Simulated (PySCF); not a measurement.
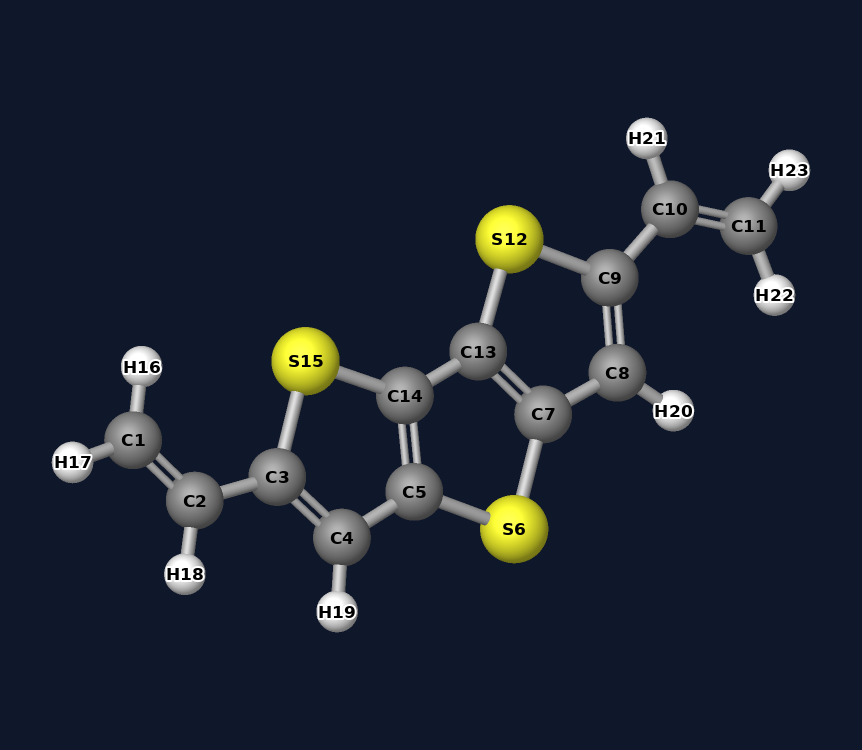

The computed structure is the end point of a GFN2-xTB optimisation. No frequency run is at hand to confirm it as a minimum. Method: delta-SCF UKS SCAN, pcX-2 on the ionised atom, pcseg-1 elsewhere, spin-free X2C (atomic blocks) (PySCF 2.14.0).

Give the core-electron binding energies (to vacuum; p and d levels without spin–orbit splitting) of C5 1s, S6 1s, S6 2p, S12 1s, S12 2p.

```tsv
atom	level	binding energy (eV)
C5	1s	290.4
S6	1s	2477.6
S6	2p	170.1
S12	1s	2477.6
S12	2p	170.0
```

Run time: the PySCF run behind this (23 atoms in its input) took 4.1 min (wall time) on one thread of Arm Neoverse N1, with a peak memory of 0.69 GiB. The host was shared with other jobs.
